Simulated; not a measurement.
# H2O4W: what the fields show

Input

```
crystal:
  periodic: [false, false, false]
  atoms:
    - {symbol: W, position_ang: [0.137561, -0.117835, 0.154492]}
    - {symbol: O, position_ang: [1.609419, 1.140952, 0.432450]}
    - {symbol: O, position_ang: [0.375614, -1.755168, 0.597494]}
    - {symbol: O, position_ang: [0.712329, 1.033239, 1.573531]}
    - {symbol: O, position_ang: [-1.551999, 0.258910, -0.598660]}
    - {symbol: H, position_ang: [1.000345, -0.225930, -1.308736]}
    - {symbol: H, position_ang: [-2.283278, -0.334178, -0.850562]}
basis:
  gaussian: {orbitals: def2-TZVP, initial_orbitals: start.molden}
hamiltonian: {xc: pbe0, dispersion: d4}
scf: {omitted_lower_state_checks: [starts]}
output: {forces: true, orbitals: {seedname: orbitals}}
```

Command:

```sh
dft run in.yaml --threads 4 --pin off --events-out ev --progress --plain --max-ram 3916MiB
```

Geometry: PBE-D4/def2-SVP; core potentials replace the inner electrons of W; not at a stationary point (largest force 1.5 eV/Å).

Level of theory: RKS PBE0-D4/def2-TZVP.

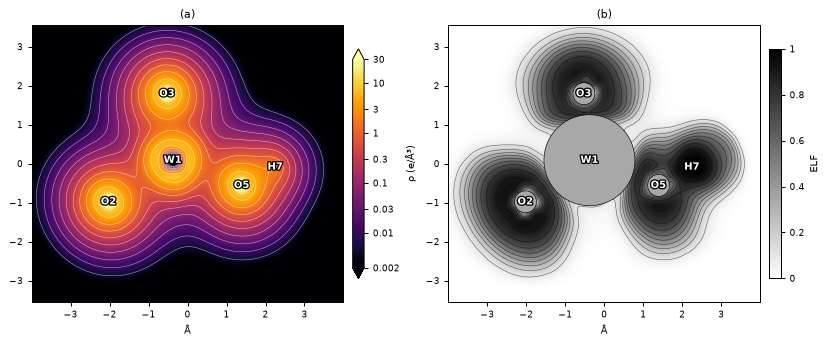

Figure 1. (a) electron density; (b) electron localisation function on the plane of atoms O2, W1 and O5. Grey discs cover the atomic cores in the ELF map.

Q: What do the fields say about this system?

A: Atoms in the plane: W, O and H. W–O (1.71 Å): ρ at the midpoint is about 1.8 e/Å³; the ELF peaks at about 0.80 in the valence shell of O, 0.5 Å from its nucleus, and drops to about 0.40 between the two atoms. O–H (0.97 Å): the density is about 3.7 e/Å³ at the midpoint; the ELF climbs to about 1 towards the hydrogen, as it does in any bond to H: a covalent bond by its length. W–O (1.89 Å): ρ at the midpoint is about 1.1 e/Å³; the ELF peaks at about 0.85 in the valence shell of O, 0.5 Å from its nucleus, and drops to about 0.25 between the two atoms. W–O (1.96 Å): the density is about 0.99 e/Å³ at the midpoint; the ELF peaks at about 0.85 in the valence shell of O, 0.5 Å from its nucleus, and drops to about 0.25 between the two atoms.

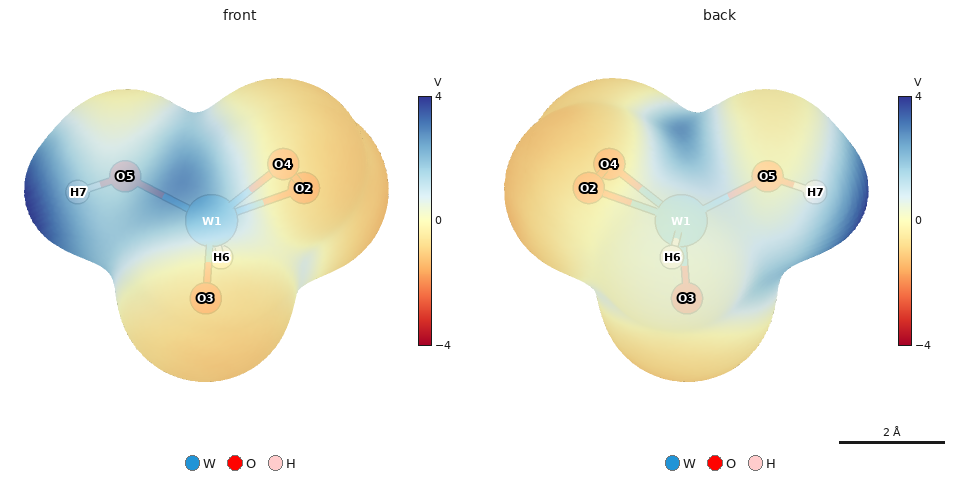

Figure 2. The molecular electrostatic potential painted on the density surface at 0.002 e/bohr³, seen from the front and from behind; red is negative and blue positive.

Q: Where is the surface potential most negative and most positive?

A: The most negative region (about −1.2 V) lies over O2, the most positive (about +3.8 V) over H7. O2 is a likely acceptor of a hydrogen bond.

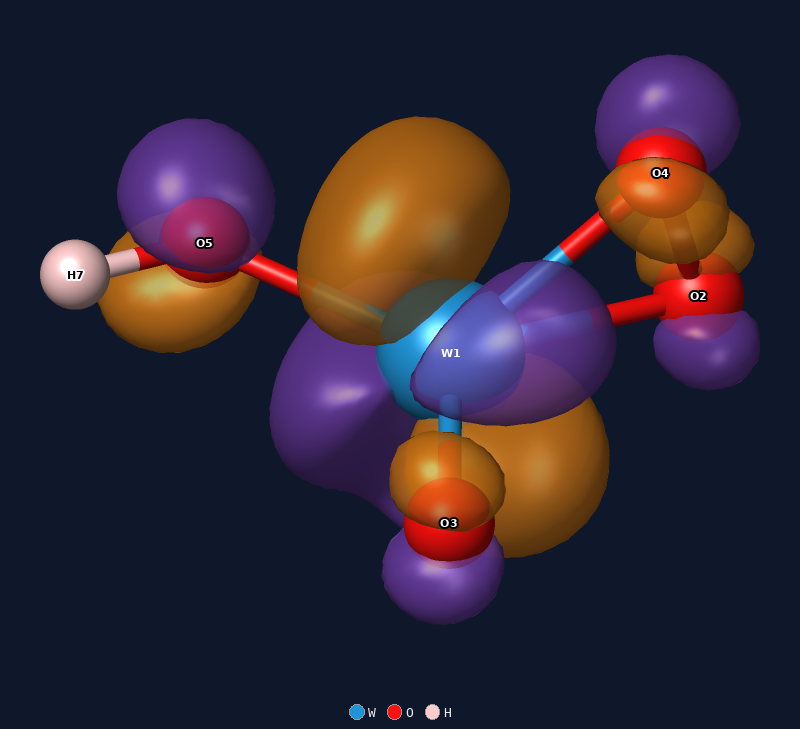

Figure 3. One frontier orbital at ±0.15 Å⁻³ᐟ² (orange and purple are the two phases), seen at a tilt.

Q: Which orbital is it: HOMO or LUMO?

A: The LUMO, at −2.74 eV. By Hirshfeld shares it lies mainly on W1 (about 65 %), O5 (about 15 %) and O4 (about 10 %).

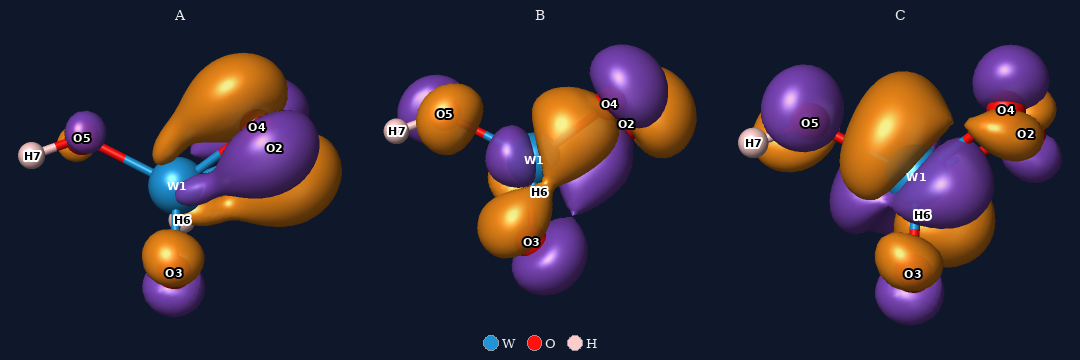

Figure 4. Three frontier orbitals at ±0.1 Å⁻³ᐟ² (orange and purple are the two phases), in no order.

Q: Order the three orbitals by energy and name them.

A: B is the HOMO−1 (−9.68 eV). By Hirshfeld shares it lies mainly on O2 (about 35 %), O4 (about 20 %), W1 (about 20 %), O3 (about 15 %) and O5 (about 10 %). A is the HOMO (−8.01 eV). It lies mainly on O2 (about 45 %) and O4 (about 40 %); π-antibonding (π*) across O2–O4. C is the LUMO (−2.74 eV). Its weight (Hirshfeld) is mainly on W1 (about 65 %), O5 (about 15 %) and O4 (about 10 %).

Q: What is the HOMO–LUMO gap?

A: 5.27 eV between the orbital energies.

The PBE0-D4/def2-TZVP single point behind this (7 atoms in its input) took 2.4 s on 4 threads of Arm Neoverse V2. The host was shared with other jobs. The program was a development build.
